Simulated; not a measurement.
# Single-point calculation of ThP

ThP (2 atoms in the cell), computed with DFT, LDA, plane waves, PAW, spin-polarised.

The structure was built on a prototype by a generator; it need not be a known phase. Figures and captions count atoms from 1; the log counts them from 0 in places.

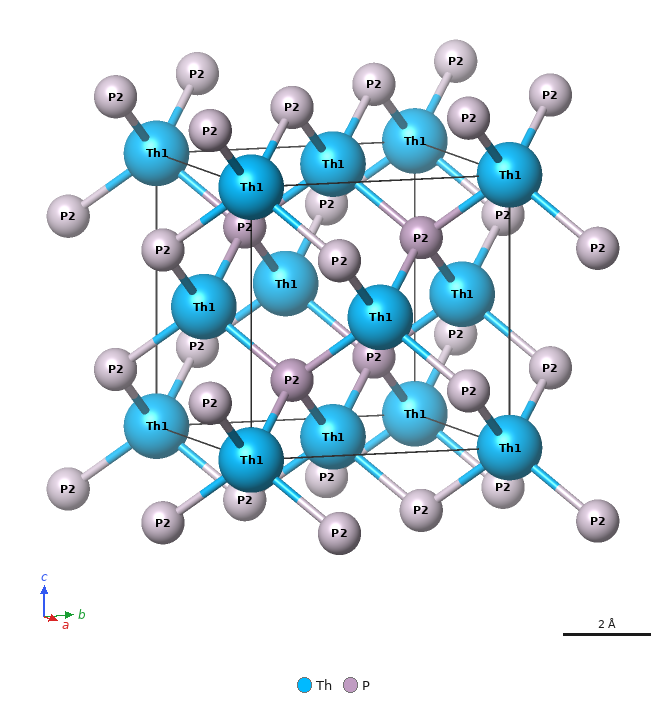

Figure 1. The input geometry (ball-and-stick view of the cell 4 times as large as that of the calculation, set on its symmetry axes, seen slightly off an axis; neighbours outside the cell are drawn fainter; atoms are numbered from 1 in the order of the input). Near neighbours in the crystal (not all of them lie inside the picture): Th has 4 P at 2.74 Å; P has 4 Th at 2.74 Å.

### Input file
```yaml
crystal:
  lattice:
    - [0.0, 3.1696414612, 3.1696414612]
    - [3.1696414612, 0.0, 3.1696414612]
    - [3.1696414612, 3.1696414612, 0.0]
  atoms:
    - { symbol: Th, position: [0.0, 0.0, 0.0], spin: -2.0 }
    - { symbol: P, position: [0.25, 0.25, 0.25], spin: -2.0 }
basis:
  ecutwfc: 420
  ecutrho_ratio: 4
kpoints:
  mp_grid: { grid: [8, 8, 8] }
hamiltonian:
  xc: lda
scf:
  occupations: { method: gaussian, width: 0.05 }
output:
  forces: true
  stress: true
  write_density: true
  write_potential: true
  elf: true
  volumetric_format: npy
magnetization:
  spin_polarized: true
```

Launch command:
```bash
dft run input.yaml --threads 4 --pin off --max-ram 4096MiB --backend cpu --events-out ev --progress --plain --runs-dir out
```

### What the program printed
```
Engine: dft, aarch64-unknown-linux-gnu
Pseudopotentials: kind: paw
Pseudopotential: Th, paw, valence charge 12, recommended cutoff 420 eV (normal), Th.paw
Pseudopotential: P, paw, valence charge 5, recommended cutoff 420 eV (normal), P.paw
Functional definition: SPW92
  exchange = slater_x
  correlation = pw_c
Crystal: 2 atoms, lattice volume = 63.688 Å³
Basis set: ecut = 420 eV, 1243 PW (Γ)
Bands: 15, of which v1, the nominal top of the filled ones, is band 9 counted from 1 (8 counted from 0)
Symmetry: 24 space group operations
Space group: F-43m (ITA 216), of the structure as read, at distance tolerance 4.0e-5 Å
Magnetic group: BNS 216.74 (UNI 1576), of the structure as read, at distance tolerance 4.0e-5 Å
k-points: 29 of 512 (time reversal used)
Non-local potential: Th, projectors of the file, l = 0: 3, l = 1: 2, l = 2: 2, l = 3: 3
Non-local potential: P, projectors of the file, l = 0: 2, l = 1: 2, l = 2: 2
PAW form: soft (Blöchl's): semilocal exchange-correlation on the pseudo side does not see the compensation charge
PAW frozen core: Th, regenerated for the run's functional, and the local potential with it (the file was generated under x = pbe(κ = 0.804, μ = 0.2195149727645171), c = pbe(β = 0.06672455060314922))
PAW frozen core: P, regenerated for the run's functional, and the local potential with it (the file was generated under x = pbe(κ = 0.804, μ = 0.2195149727645171), c = pbe(β = 0.06672455060314922))
PAW one-centre angular grid: Th, 590 points (default); XC on 64 Gauss nodes
PAW one-centre angular grid: P, 110 points (default); XC on 64 Gauss nodes
Initial density: superposition of atomic densities (chi_scale 0.1, normalization cell, long waves kept (reshape's long-wave potential 0.00 eV rms))
Starting moments: Σ|m| = 4 μB on 2 of 2 sites
Initial wavefunctions: pseudopotential atomic-orbital guess
Functional: x = slater, c = lda
SCF iter   1: F=—  HF=-13596.894956 eV  |F-HF|=—  |Δ(HF+E_count)|=         —  Δρ=4.02e-2 (↑4.02e-2 ↓3.03e-2)  dr2=6.65e-1  dr2_m=6.59e-1  M=-0.919 μB ∫|m|=0.919 μB  β_m=0.30  ethr=3.10e-3  ⟨swp⟩=6.0  Hψ=4768  notcnv=0
Mixer restart at iter 1: flushing history
preconditioner: auto → none  [insulator: Δε(μ)=0.092 eV  Ē_g=5.203 eV  σ=0.050 eV  W_gap=0.60  n_scr=14 (ndim 8)  ℏωp=14.0 eV  f_vac=0.000  D(μ)=0.68/eV (n_scr^D=0)  ε∞_Penn≈8.2]
SCF iter   2: F=—  HF=-13598.296792 eV  |F-HF|=—  |Δ(HF+E_count)|=    1.40e0  Δρ=2.80e-2 (↑2.80e-2 ↓2.35e-2)  dr2=1.94e-1  dr2_m=3.55e-1  M=-0.769 μB ∫|m|=0.769 μB  β_m=0.56  ethr=3.10e-3  ⟨swp⟩=2.3  Hψ=1635  notcnv=0  defer=40
preconditioner: auto → Kerker (q_TF=auto, 2.189 Å⁻¹)  [metal: Δε(μ)=0.042 eV  Ē_g=5.208 eV  σ=0.050 eV  W_gap=0.42  n_scr=14 (ndim 8)  ℏωp=14.0 eV  f_vac=0.000  D(μ)=3.38/eV (n_scr^D=26)]
spin=Collinear: Kerker preconditioning applied to the charge; magnetization (m = ρ↑ − ρ↓) channel mixes plain (no charge-response kernel on spin).
SCF iter   3: F=—  HF=-13599.532740 eV  |F-HF|=—  |Δ(HF+E_count)|=    1.24e0  Δρ=7.83e-3 (↑6.69e-3 ↓7.83e-3)  dr2=3.30e-2  dr2_m=2.60e-2  M=-0.312 μB ∫|m|=0.312 μB  β_m=0.78  ethr=1.14e-3  ⟨swp⟩=3.0  Hψ=1640  notcnv=0  defer=102
SCF iter   4: F=—  HF=-13599.577631 eV  |F-HF|=—  |Δ(HF+E_count)|=   4.49e-2  Δρ=1.45e-3 (↑1.26e-3 ↓1.45e-3)  dr2=4.19e-3  dr2_m=5.16e-4  M=-0.068 μB ∫|m|=0.079 μB  β_m=0.89  ethr=1.94e-4  ⟨swp⟩=2.6  Hψ=1685  notcnv=0  defer=115
SCF iter   5: F=—  HF=-13599.582972 eV  |F-HF|=—  |Δ(HF+E_count)|=   5.34e-3  Δρ=7.25e-4 (↑7.25e-4 ↓4.09e-4)  dr2=7.37e-4  dr2_m=1.37e-4  M=-0.041 μB ∫|m|=0.045 μB  β_m=0.94  ethr=2.46e-5  ⟨swp⟩=2.4  Hψ=1624  notcnv=0  defer=112
SCF iter   6: F=—  HF=-13599.583676 eV  |F-HF|=—  |Δ(HF+E_count)|=   7.03e-4  Δρ=2.14e-4 (↑2.14e-4 ↓1.46e-4)  dr2=7.90e-5  dr2_m=1.23e-5  M=-0.012 μB ∫|m|=0.013 μB  β_m=0.97  ethr=4.33e-6  ⟨swp⟩=2.0  Hψ=1119  notcnv=0  defer=111
SCF iter   7: F=—  HF=-13599.583717 eV  |F-HF|=—  |Δ(HF+E_count)|=   4.16e-5  Δρ=4.75e-5 (↑4.75e-5 ↓4.22e-5)  dr2=6.27e-6  dr2_m=4.75e-7  M=-0.002 μB ∫|m|=0.002 μB  β_m=0.99  ethr=4.64e-7  ⟨swp⟩=2.6  Hψ=1157  notcnv=0  defer=111
SCF iter   8: F=—  HF=-13599.583719 eV  |F-HF|=—  |Δ(HF+E_count)|=   1.71e-6  Δρ=7.57e-6 (↑7.47e-6 ↓7.57e-6)  dr2=1.55e-7  dr2_m=9.72e-9  M=0.000 μB ∫|m|=0.000 μB  β_m=0.99  ethr=3.69e-8  ⟨swp⟩=2.4  Hψ=1273  notcnv=0  defer=111
SCF iter   9: F=—  HF=-13599.583719 eV  |F-HF|=—  |Δ(HF+E_count)|=   2.22e-7  Δρ=2.59e-6 (↑2.38e-6 ↓2.59e-6)  dr2=2.14e-8  dr2_m=5.43e-10  M=0.000 μB ∫|m|=0.000 μB  β_m=1.00  ethr=9.10e-10  ⟨swp⟩=2.5  Hψ=1274  notcnv=0  defer=111
SCF iter  10: F=—  HF=-13599.583719 eV  |F-HF|=—  |Δ(HF+E_count)|=   1.40e-8  Δρ=7.72e-7 (↑6.75e-7 ↓7.72e-7)  dr2=4.26e-10  dr2_m=2.30e-10  M=0.000 μB ∫|m|=0.000 μB  β_m=1.00  ethr=1.26e-10  ⟨swp⟩=2.5  Hψ=1330  notcnv=0  defer=111
SCF iter  11: F=—  HF=-13599.583719 eV  |F-HF|=—  |Δ(HF+E_count)|=   1.24e-9  Δρ=2.06e-7 (↑1.67e-7 ↓2.06e-7)  dr2=4.22e-11  dr2_m=1.25e-11  M=0.000 μB ∫|m|=0.000 μB  β_m=1.00  ethr=2.51e-12  ⟨swp⟩=3.1  Hψ=1458  notcnv=0  defer=111
SCF iter  12: F=-13599.583719 eV  HF=-13599.583719 eV  |F-HF|=0.00e0  |Δ(HF+E_count)|=  1.09e-10  Δρ=3.62e-8 (↑2.02e-8 ↓3.62e-8)  dr2=1.71e-12  dr2_m=2.65e-13  M=0.000 μB ∫|m|=0.000 μB  ethr=1.00e-12  ⟨swp⟩=11.3  Hψ=5806  notcnv=0
SCF 1 converged in 12 iterations: F = -13599.583719 eV  dr2 = 1.71e-12
  greatest PAW one-centre occupation: 0.981 electrons in one spin orbital (limit 2), on the Th atom at site 0 (counted from 0), in its partial waves of l = 0
```

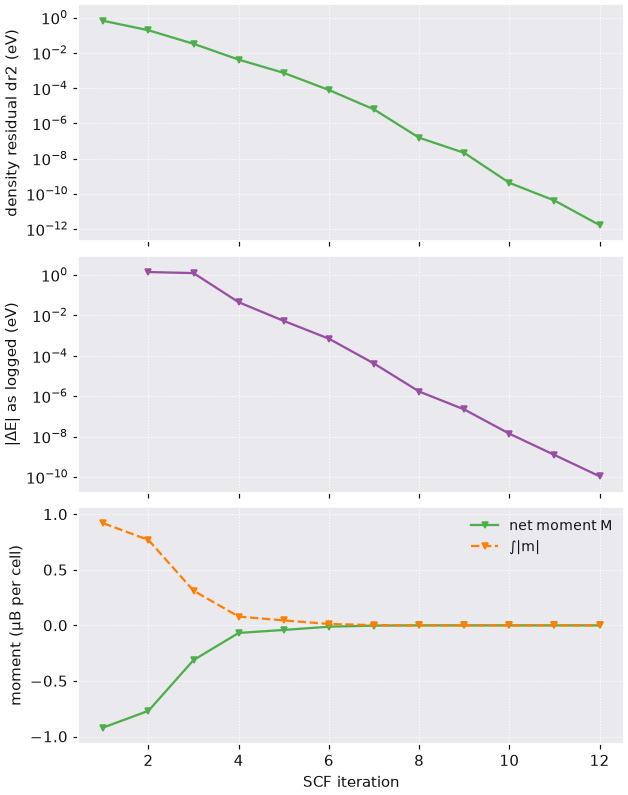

Figure 2. Convergence of the self-consistent field: density residual dr2, size of the energy change and magnetic moment against the SCF iteration. The residual falls at every step. The net moment goes from −0.9 to 0.0 μB per cell, and ∫|m| falls to zero.

```
WARN: the starting moments were not kept: the SCF closed with an absolute magnetisation of 2.0e-6 μB, where they sum to 4 μB in size (2 sites). That is at most 0.1 of that sum. Measured as dr2_m measures the in/out step, that magnetisation stands 2.3e-13 eV from none, at or under the dr2_threshold of 1.0e-7 eV: it is no larger than a step whose dr2_m would equal this threshold. The system may hold no moment; this SCF shows only that its start led to no more than that. To try another start: raise the starting moments (crystal.atoms[].spin, magnetization.per_species, magnetization.initial_magnetization, or on a non-collinear deck that types none of these the spinor_matrix: blocks that start its atoms; where the total moment is fixed, keep their sum and leave initial_magnetization as it is; typed ones take the place of any that the run laid by itself, positive ones on a crystal's lanthanoids without a Hubbard term where scf.initial_density.shell_occupations: [] is typed) or, if the notice of its spin-set hold's release reads "site moments contracting" or "site moments show no strong build", lengthen the hold (scf.mixing.spin_hold: { on: { confirm: 4 } }). Each may lead to a state that holds a moment. A second SCF, from the converged charge density, with the starting moments and any scf.initial_density.shell_occupations laid on it anew, would have followed, and was not run: the deck does not ask for one (magnetization.retry_lost_moments is false, the default). To let it run, set magnetization.retry_lost_moments: true and run the deck again, where that key's refused combinations let it; where memory then withholds it, that run's warning says so.
SCF converged after 12 iterations
Magnetization: 0.0000 μB (8.5000 up, 8.5000 down)
Absolute magnetization: 0.0000 μB (∫|ρ↑−ρ↓|, with the PAW one-centre terms)
Spin contamination: 0.0000 ħ² per cell (⟨S²⟩ above its minimum at these occupations)
Per-site moments (μB) at R_I (Å): [(4.429883539512914e-7, 1.1323083858436465), (-9.568547764033614e-8, 1.1323083858436465)]
Free energy (F): -13599.583719 eV
Harris-Foulkes:  -13599.583719 eV  (|F-HF|=0.00e0)
Internal energy: -13599.581568 eV  (E = F + TS)
E sigma→0 (E₀):  -13599.582643 eV
Entropy (-TS):   -0.002151 eV (-1.076 meV/atom)
Fermi energy:    9.438467 eV
--- Per-component energies (eV) ---
  E_band       = -65.786494
  E_kinetic    = 295.859018
  E_local      = -590.183322  (includes V_loc(G=0)·N_el)
  E_nonlocal   = 196.957054
  E_hartree    = 163.852902
  E_xc         = -447.162129
  E_vxc        = -239.287477  (∫ρ·V_xc dr)
  E_paw        = -12229.943471  (= ΣΔE_a)
  E_vpaw       = -56.837583  (= ΣTr[D̂ρ^β])
  E_aug_tail   = 0.000002  (compensation charges beyond the density's cutoff)
  E_ewald      = -989.319852
  E_core_change = 0.358230  (= ΣΔE_core)
  E_smearing   = -0.002151  (= −TS)
  E_closure    = 0.000000  (closes the sum)
  Σ components = -13599.583719   (vs F -13599.583719, Δ=0.00e0)
--- Forces (eV/Å), atoms counted from 1 ---
  atom   1  Th     0.00000000     0.00000000     0.00000000
  atom   2  P     -0.00000000    -0.00000000     0.00000000
  max |Σ_I F_I| component: 3.24e-17 eV/Å
--- Stress (GPa, compression-positive) ---
       -0.000001       0.000000      -0.000000
        0.000000      -0.000001       0.000000
       -0.000000       0.000000      -0.000001
  P = ⅓ Tr σ = -0.0000 GPa (-0.000 kbar)
--- Band table (eV; the first three rows and the last of 58) ---
  k-point 0 ↑: bands = ["-30.7302", "-8.4657", "-8.4657", "-8.4657", "-1.2121", "6.0361", "6.0361", "6.0361", "8.9166", "10.8543", "10.8543", "10.8644", "10.8644", "10.8644", "11.4464"]
  k-point 1 ↑: bands = ["-30.7283", "-8.5506", "-8.4753", "-8.4753", "-1.0505", "5.9082", "6.1210", "6.1210", "9.2797", "10.4961", "10.4961", "10.8249", "11.1227", "11.1227", "11.4494"]
  k-point 2 ↑: bands = ["-30.7235", "-8.7432", "-8.4984", "-8.4984", "-0.6891", "5.8638", "6.3140", "6.3140", "9.8360", "10.2890", "10.2890", "10.7631", "11.2063", "11.2063", "11.4568"]
  k-point 28 ↓: bands = ["-30.7122", "-8.9322", "-8.7118", "-8.6313", "0.1603", "6.0938", "6.3713", "7.6360", "9.1584", "10.2421", "10.6015", "10.8284", "11.0721", "11.3658", "11.6396"]
```

### File rho_z.tsv
```
# z_ang	rho[e/angstrom^3]	rho_spin[e/angstrom^3]
# format = dft-planar-average/11
# lattice	0.000000000	3.169641461	3.169641461
# lattice	3.169641461	0.000000000	3.169641461
# lattice	3.169641461	3.169641461	0.000000000
# sites	2
# site	90	0.000000000	0.000000000	0.000000000
# site	15	1.584820731	1.584820731	1.584820731
0.000000	4.301699e-1	7.625206e-8
0.149418	4.506212e-1	6.969387e-8
0.298837	4.682665e-1	5.931353e-8
0.448255	4.767968e-1	4.608092e-8
0.597673	4.680787e-1	3.238824e-8
0.747092	4.380485e-1	2.115155e-8
0.896510	3.913794e-1	1.391654e-8
1.045928	3.392311e-1	1.012021e-8
1.195347	2.923996e-1	8.376792e-9
1.344765	2.563517e-1	7.960105e-9
1.494183	2.304969e-1	8.986366e-9
1.643602	2.102305e-1	1.183429e-8
1.793020	1.904561e-1	1.663774e-8
1.942438	1.688695e-1	2.308719e-8
2.091857	1.465642e-1	3.053134e-8
2.241275	1.260594e-1	3.825618e-8
2.390693	1.092994e-1	4.577756e-8
2.540112	9.714504e-2	5.295639e-8
2.689530	9.002334e-2	5.991017e-8
2.838948	8.877508e-2	6.683355e-8
2.988367	9.510872e-2	7.371295e-8
3.137785	1.115316e-1	7.997531e-8
3.287203	1.404680e-1	8.437631e-8
3.436622	1.823179e-1	8.559275e-8
3.586040	2.332434e-1	8.352283e-8
3.735458	2.851456e-1	8.003720e-8
3.884877	3.296426e-1	7.776965e-8
4.034295	3.632146e-1	7.783739e-8
4.183713	3.882714e-1	7.902625e-8
4.333132	4.095298e-1	7.908142e-8
```

### File v_z.tsv
```
# z_ang	v_es[eV]	v_tot_up[eV]	v_tot_dn[eV]
# format = dft-planar-average/11
# xc	lda
# density_cutoff_ev	1680
# datasets	Th=:simpson_from_first_knot:soft:shift=-1761325	P=:simpson_from_first_knot:soft:shift=-1724147
# lattice	0.000000000	3.169641461	3.169641461
# lattice	3.169641461	0.000000000	3.169641461
# lattice	3.169641461	3.169641461	0.000000000
# sites	2
# site	90	0.000000000	0.000000000	0.000000000
# site	15	1.584820731	1.584820731	1.584820731
0.000000	-4.683200e0	-1.721462e1	-1.721462e1
0.149418	-5.030550e0	-1.770107e1	-1.770107e1
0.298837	-5.179303e0	-1.779430e1	-1.779430e1
0.448255	-5.095857e0	-1.750236e1	-1.750236e1
0.597673	-4.653014e0	-1.676017e1	-1.676017e1
0.747092	-3.766454e0	-1.553632e1	-1.553632e1
0.896510	-2.491182e0	-1.390398e1	-1.390398e1
1.045928	-9.960229e-1	-1.201806e1	-1.201806e1
1.195347	5.635120e-1	-1.001795e1	-1.001795e1
1.344765	2.172465e0	-7.928850e0	-7.928849e0
1.494183	3.897660e0	-5.718562e0	-5.718561e0
1.643602	5.735525e0	-3.425187e0	-3.425187e0
1.793020	7.568736e0	-1.180833e0	-1.180833e0
1.942438	9.188444e0	8.112225e-1	8.112234e-1
2.091857	1.039757e1	2.362876e0	2.362877e0
2.241275	1.113225e1	3.408452e0	3.408454e0
2.390693	1.148299e1	4.026993e0	4.026995e0
2.540112	1.154853e1	4.301777e0	4.301779e0
2.689530	1.135443e1	4.239540e0	4.239542e0
2.838948	1.091485e1	3.829887e0	3.829889e0
2.988367	1.023414e1	3.050418e0	3.050420e0
3.137785	9.291804e0	1.863643e0	1.863646e0
3.287203	8.043208e0	2.289873e-1	2.289900e-1
3.436622	6.425545e0	-1.893844e0	-1.893841e0
3.586040	4.466814e0	-4.451967e0	-4.451964e0
3.735458	2.340384e0	-7.250961e0	-7.250959e0
3.884877	2.744466e-1	-1.003341e1	-1.003340e1
4.034295	-1.539259e0	-1.256040e1	-1.256040e1
4.183713	-2.990357e0	-1.465991e1	-1.465991e1
4.333132	-4.035921e0	-1.622554e1	-1.622554e1
```

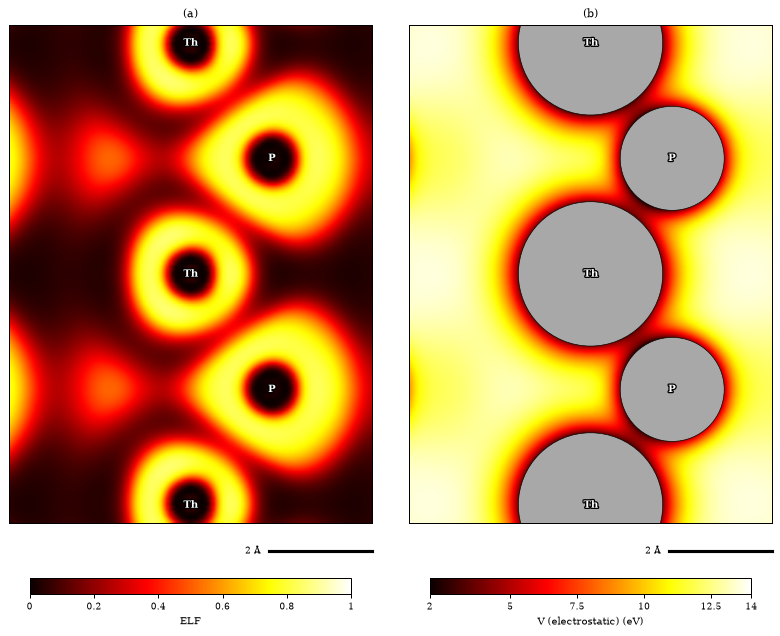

Figure 3. (a) ELF; (b) electrostatic potential energy of an electron on the (101) plane of the conventional cell. Grey discs, where drawn, cover atomic cores. Atoms in the plane: Th and P. Th–P (2.74 Å): the ELF peaks at about 0.85 in the valence shell of P, 0.8 Å from its nucleus, and drops to about 0.35 between the two atoms. The strong features right at Th lie inside the PAW spheres (semicore, d or f shells) and say nothing about bonding. Outside the cores the potential energy rises away from the atoms and is highest about 2.7 Å from the nearest atoms; outside the discs it spans about 11 eV, and its zero is arbitrary. The fields are those of the smooth PAW valence density.

### Results in brief

```json
{"quantity": "outcome", "value": "converged"}
{"quantity": "space group (tolerance 0.01 Å)", "value": "F-43m (216)"}
{"quantity": "electrons treated", "value": "17"}
{"quantity": "free energy", "value": "−13599.5837 eV"}
{"quantity": "Fermi energy", "value": "9.438 eV"}
{"quantity": "net moment of the cell", "value": "0.00 μB"}
{"quantity": "integrated absolute moment", "value": "0.00 μB"}
{"quantity": "pressure", "value": "0.00 GPa"}
{"quantity": "largest force (length of the vector)", "value": "under 0.001 eV/Å"}
{"quantity": "hardware", "value": "4 threads of Arm Neoverse N1, 54 GiB of memory available, shared host"}
{"quantity": "wall time", "value": "6.5 s (CPU time 20 s)"}
{"quantity": "peak memory", "value": "0.39 GiB"}
```

### Notes

Settings chosen away from the usual ones: magnetization = {"spin_polarized": true}. The program warns: some starting moments were not kept. Spin–orbit coupling is left out, which matters for Th.
